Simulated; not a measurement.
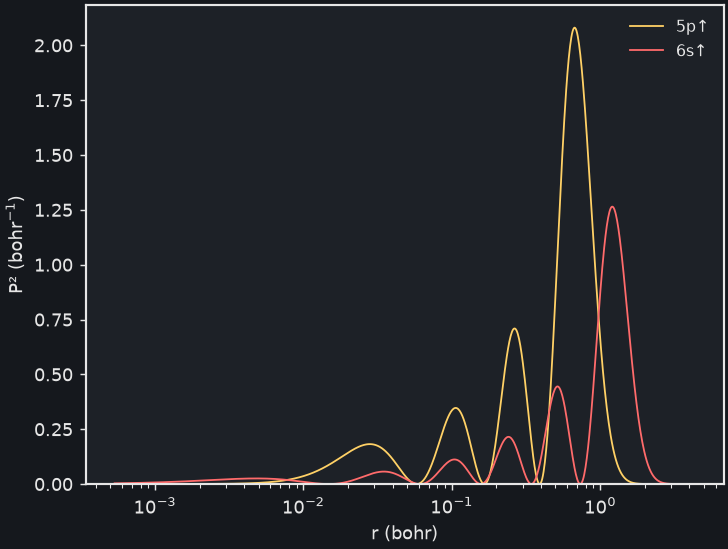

The Pu¹²⁺ ion in the configuration [Xe] 4f14 5d10 6s2 6p2 (high spin). Method: scalar-relativistic Kohn-Sham, PBE, spin-polarised, spherical densities, finite nucleus; computed with the in-house radial solver.

The plot shows the radial probability densities P² of 5p up and 6s up.

**What does the plot show?**

5p up: outer maximum at 0.673 bohr, ⟨r⟩ = 0.710 bohr, 3 nodes, eigenvalue −420.0 eV; 6s up: outer maximum at 1.21 bohr, ⟨r⟩ = 1.24 bohr, 5 nodes, eigenvalue −221.4 eV.

Cost: the run behind this took 0.3 s on one thread (processor not recorded).
